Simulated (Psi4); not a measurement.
Single-point calculation of SiH3O2 (charge +1)

The run: single-point calculation of SiH3O2, charge +1. Method and program: TPSSh/def2-TZVP, RKS (Psi4 1.11).

The geometry is that of the parent species in another charge or spin state. The geometry comes from this level: PBE0-D4/def2-TZVP.

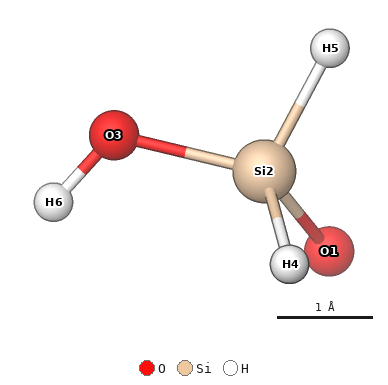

**Figure 1.** The structure (ball-and-stick view, seen at a tilt; atoms are numbered from 1 in the order of the input).

Input file (input.inp)
```
memory 1600 MB

molecule {
  1 1
  O     -1.671900    -0.490300     0.111200
  Si    -0.205500     0.160400    -0.263400
  O      0.949700     0.110200     0.888500
  H      0.117000    -0.700300    -1.441700
  H     -0.353500     1.594200    -0.594000
  H      1.206400    -0.738300     1.253100
  symmetry c1
}

set globals {
  basis def2-TZVP
  puream true
  e_convergence 1e-09
  d_convergence 1e-08
  scf_type pk
  dft_radial_points 99
  dft_spherical_points 590
}

result, w = energy('tpssh', return_wfn=True)
print_variables()
```

Machine: 1 thread of Intel Xeon @ 2.90GHz (Ice Lake), 192 GiB of memory available, shared host.

Launched with:
```bash
psi4 -i input.inp -o input.out -n 1
```

What the program printed
```
Psi4 1.11 release

   => Loading Basis Set <=

    Name: DEF2-TZVP
    Role: ORBITAL
    Keyword: BASIS

         ---------------------------------------------------------
                                   SCF
                              RKS Reference
                        1 Threads,   1525 MiB Core
         ---------------------------------------------------------

  ==> Geometry <==

    Molecular point group: c1
    Full point group: C1

    Geometry (in Angstrom), charge = 1, multiplicity = 1:

       Center              X                  Y                   Z               Mass
    ------------   -----------------  -----------------  -----------------  -----------------
         O           -1.412759875940    -0.467513125974    -0.013141024275    15.994914619570
         SI           0.053640124060     0.183186874026    -0.387741024275    27.976926534650
         O            1.208840124060     0.132986874026     0.764158975725    15.994914619570
         H            0.376140124060    -0.677513125974    -1.566041024275     1.007825032230
         H           -0.094359875940     1.616986874026    -0.718341024275     1.007825032230
         H            1.465540124060    -0.715513125974     1.128758975725     1.007825032230

  Running in c1 symmetry.

  Rotational constants: A =      0.90392  B =      0.24532  C =      0.20984 [cm^-1]
  Rotational constants: A =  27098.87936  B =   7354.54608  C =   6290.94346 [MHz]
  Nuclear repulsion =  110.735256126197982

  Charge       = 1
  Multiplicity = 1
  Electrons    = 32
  Nalpha       = 16
  Nbeta        = 16

  ==> Algorithm <==

  SCF Algorithm Type is PK.
  DIIS enabled.
  MOM disabled.
  Fractional occupation disabled.
  Guess Type is SAD.
  Energy threshold   = 1.00e-09
  Density threshold  = 1.00e-08
  Integral threshold = 1.00e-12

  ==> Primary Basis <==

  Basis Set: DEF2-TZVP
    Blend: DEF2-TZVP
    Number of shells: 47
    Number of basis functions: 117
    Number of Cartesian functions: 132
    Spherical Harmonics?: true
    Max angular momentum: 3

  ==> DFT Potential <==

   => LibXC <=

    Version 7.1.2

   => Composite Functional: TPSSH <=

    TPSSh Hyb-GGA Exchange-Correlation Functional

    Deriv               =              1
    GGA                 =           TRUE
    Meta                =           TRUE

    Exchange Hybrid     =           TRUE
    MP2 Hybrid          =          FALSE

   => Exchange Functionals <=

    0.9000   Tao, Perdew, Staroverov & Scuseria

   => Exact (HF) Exchange <=

    0.1000               HF

   => Correlation Functionals <=

    1.0000   Tao, Perdew, Staroverov & Scuseria

   => LibXC Density Thresholds  <==

    XC_HYB_MGGA_XC_TPSSH:  1.00E-15

   => Molecular Quadrature <=

    Radial Scheme          =       TREUTLER
    Pruning Scheme         =           NONE
    Nuclear Scheme         =       TREUTLER

    Blocking Scheme        =         OCTREE
    BS radius alpha        =              1
    Pruning alpha          =              1
    Radial Points          =             99
    Spherical Points       =            590
    Total Points           =         336424
    Total Blocks           =           2466
    Max Points             =            256
    Max Functions          =            115
    Weights Tolerance      =       1.00E-15

  ==> Integral Setup <==

  Using in-core PK algorithm.
   Calculation information:
      Number of atoms:                   6
      Number of AO shells:              47
      Number of primitives:             85
      Number of atomic orbitals:       132
      Number of basis functions:       117

      Integral cutoff                 1.00e-12
      Number of threads:                 1

  Performing in-core PK
  Using 47658312 doubles for integral storage.
  We computed 588305 shell quartets total.
  Whereas there are 636756 unique shell quartets.

  ==> DiskJK: Disk-Based J/K Matrices <==

    J tasked:                  Yes
    K tasked:                  Yes
    wK tasked:                  No
    Memory [MiB]:             1029
    Schwarz Cutoff:          1E-12

  Cached 5.0% of DFT collocation blocks in 0.114 [GiB].

  Minimum eigenvalue in the overlap matrix is 2.8972843342E-03.
  Reciprocal condition number of the overlap matrix is 5.3109817852E-04.
    Using symmetric orthogonalization.

  ==> Pre-Iterations <==

  SCF Guess: Superposition of Atomic Densities via on-the-fly atomic UHF (no occupation information).

   -------------------------
    Irrep   Nso     Nmo
   -------------------------
     A        117     117
   -------------------------
    Total     117     117
   -------------------------

  ==> Iterations <==

                        Total Energy        Delta E     RMS |[F,P]|

   @RKS iter SAD:  -441.21420370848392   -4.41214e+02   0.00000e+00
   @RKS iter   1:  -441.11342006489349    1.00784e-01   7.36306e-03 ADIIS/DIIS
   @RKS iter   2:  -439.41527556297206    1.69814e+00   1.68860e-02 ADIIS/DIIS
   @RKS iter   3:  -441.12930671607688   -1.71403e+00   5.63575e-03 ADIIS/DIIS
   @RKS iter   4:  -440.51063737655136    6.18669e-01   1.06558e-02 ADIIS/DIIS
   @RKS iter   5:  -441.35850322843743   -8.47866e-01   1.97998e-03 ADIIS/DIIS
   @RKS iter   6:  -441.37369514100277   -1.51919e-02   1.54512e-03 ADIIS/DIIS
   @RKS iter   7:  -441.39329057113213   -1.95954e-02   2.31944e-04 ADIIS/DIIS
   @RKS iter   8:  -441.39366762036400   -3.77049e-04   8.91896e-05 DIIS
   @RKS iter   9:  -441.39375939244377   -9.17721e-05   3.63106e-05 DIIS
   @RKS iter  10:  -441.39377293804012   -1.35456e-05   7.90581e-06 DIIS
   @RKS iter  11:  -441.39377307373047   -1.35690e-07   1.18580e-05 DIIS
   @RKS iter  12:  -441.39377386691461   -7.93184e-07   8.15831e-06 DIIS
   @RKS iter  13:  -441.39377441718995   -5.50275e-07   2.91622e-06 DIIS
   @RKS iter  14:  -441.39377448001642   -6.28265e-08   5.58222e-07 DIIS
   @RKS iter  15:  -441.39377448234836   -2.33194e-09   9.04683e-08 DIIS
   @RKS iter  16:  -441.39377448241089   -6.25278e-11   2.43196e-08 DIIS
   @RKS iter  17:  -441.39377448241595   -5.05906e-12   1.80754e-09 DIIS
  Energy and wave function converged.

  ==> Post-Iterations <==

   Electrons on quadrature grid:
      Ntotal   =   32.0000000414 ; deviation = 4.141e-08

    Orbital Energies [Eh]
    ---------------------

    Doubly Occupied:

       1A    -66.300489     2A    -19.407273     3A    -19.344269
       4A     -5.529681     5A     -3.877923     6A     -3.876698
       7A     -3.875671     8A     -1.263953     9A     -1.222742
      10A     -0.822624    11A     -0.736572    12A     -0.665327
      13A     -0.654719    14A     -0.620012    15A     -0.591874
      16A     -0.579850

    Virtual:

      17A     -0.546782    18A     -0.225198    19A     -0.211106
      20A     -0.162132    21A     -0.139750    22A     -0.127097
      23A     -0.055289    24A     -0.046143    25A     -0.009892
      26A      0.009100    27A      0.018628    28A      0.057478
      29A      0.078200    30A      0.151348    31A      0.174461
      32A      0.205775    33A      0.246443    34A      0.276885
      35A      0.282220    36A      0.291468    37A      0.320740
      38A      0.343711    39A      0.359997    40A      0.453624
      41A      0.480347    42A      0.545026    43A      0.618224
      44A      0.631955    45A      0.698196    46A      0.716420
      47A      0.738036    48A      0.750238    49A      0.782512
      50A      0.812909    51A      0.866821    52A      0.888501
      53A      0.915912    54A      1.045990    55A      1.059690
      56A      1.109764    57A      1.190908    58A      1.258880
      59A      1.311875    60A      1.354343    61A      1.373524
      62A      1.478494    63A      1.545648    64A      1.598067
      65A      1.650500    66A      1.705776    67A      1.722089
      68A      1.773359    69A      1.798376    70A      1.822410
      71A      1.847279    72A      1.980417    73A      2.026649
      74A      2.043761    75A      2.077206    76A      2.205129
      77A      2.358674    78A      2.396030    79A      2.428123
      80A      2.515526    81A      2.543322    82A      2.591363
      83A      2.634272    84A      2.646634    85A      2.997346
      86A      3.185730    87A      3.605786    88A      4.847393
      89A      4.849006    90A      4.880870    91A      4.890600
      92A      4.892483    93A      4.903768    94A      4.913107
      95A      4.924078    96A      4.940798    97A      5.031532
      98A      5.040460    99A      5.194073   100A      5.240887
     101A      5.870553   102A      5.925422   103A      5.948993
     104A      5.992743   105A      6.037111   106A      6.105497
     107A      6.228248   108A      6.248326   109A      6.296976
     110A      6.315613   111A      6.358890   112A      6.467122
     113A      6.753860   114A      6.818528   115A     11.042913
     116A     43.067483   117A     43.251400

    Final Occupation by Irrep:
              A
    DOCC [    16 ]
    NA   [    16 ]
    NB   [    16 ]

  @RKS Final Energy:  -441.39377448241595

   => Energetics <=

    Nuclear Repulsion Energy =            110.7352561261979815
    One-Electron Energy =                -821.5434536639903627
    Two-Electron Energy =                 304.5407205241090765
    DFT Exchange-Correlation Energy =     -35.1262974687326732
    Empirical Dispersion Energy =           0.0000000000000000
    VV10 Nonlocal Energy =                  0.0000000000000000
    Total Energy =                       -441.3937744824159495

Computation Completed

Properties will be evaluated at   0.000000,   0.000000,   0.000000 [a0]

Properties computed using the SCF density matrix

 Multipole Moments:

 ------------------------------------------------------------------------------------
     Multipole            Electronic (a.u.)      Nuclear  (a.u.)        Total (a.u.)
 ------------------------------------------------------------------------------------

 L = 1.  Multiply by 2.5417464519 to convert [e a0] to [Debye]
 Dipole X            :         -0.9803397            1.6382491            0.6579094
 Dipole Y            :         -0.3515476            0.2123426           -0.1392051
 Dipole Z            :          0.3142694           -1.0882060           -0.7739366
 Magnitude           :                                                    1.0252808

 ------------------------------------------------------------------------------------

	total time  =         85 seconds =       1.42 minutes

  Variable Map:
  ----------------------------------------------------------------------------
  "CURRENT ENERGY"              =>    -441.393774482416
  "CURRENT REFERENCE ENERGY"    =>    -441.393774482416
  "DD SOLVATION ENERGY"         =>       0.000000000000
  "DFT FUNCTIONAL TOTAL ENERGY" =>    -441.393774482416
  "DFT TOTAL ENERGY"            =>    -441.393774482416
  "DFT VV10 ENERGY"             =>       0.000000000000
  "DFT XC ENERGY"               =>     -35.126297468733
  "GRID ELECTRONS ALPHA"        =>      16.000000020704
  "GRID ELECTRONS BETA"         =>      16.000000020704
  "GRID ELECTRONS TOTAL"        =>      32.000000041408
  "NUCLEAR REPULSION ENERGY"    =>     110.735256126198
  "ONE-ELECTRON ENERGY"         =>    -821.543453663990
  "PCM POLARIZATION ENERGY"     =>       0.000000000000
  "PE ENERGY"                   =>       0.000000000000
  "SCF ITERATION ENERGY"        =>    -441.393774482416
  "SCF ITERATIONS"              =>      17.000000000000
  "SCF TOTAL ENERGY"            =>    -441.393774482416
  "TWO-ELECTRON ENERGY"         =>     304.540720524109
  "XC GRID RADIAL POINTS"       =>      99.000000000000
  "XC GRID SPHERICAL POINTS"    =>     590.000000000000
  "XC GRID TOTAL POINTS"        =>  336424.000000000000

  Array Variable Map:
  ----------------------------------------------------------------------------
  "CURRENT DIPOLE"              =>       0.657909408130 ... -0.773936589743 1 by 3
  "SCF DIPOLE"                  =>       0.657909408130 ... -0.773936589743 1 by 3
  "SCF TOTAL ENERGIES"          =>    -441.214203708484 ... -441.393774482416 1 by 18

    Psi4 run time: 0:01:24.97
```

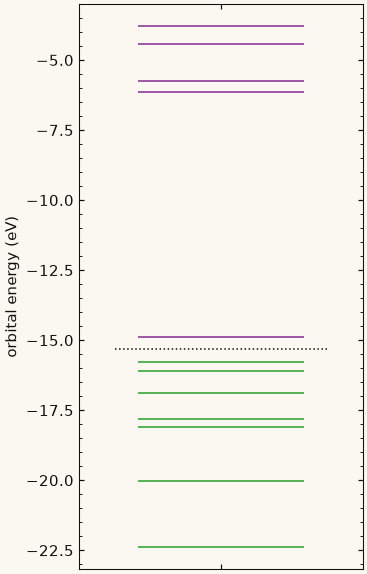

**Figure 2.** Orbital energies near the frontier; the dotted line parts filled from empty levels, and levels within 0.02 eV of each other stand side by side. Highest filled −15.78 eV, lowest empty −14.88 eV, 0.90 eV apart.

Results in brief

| quantity | value |
| --- | --- |
| outcome | converged |
| total energy | −441.393774 hartree |
| basis functions | 117 |
| HOMO | −15.78 eV |
| LUMO | −14.88 eV |
| wall time | 86 s |
| peak memory | 0.72 GiB |
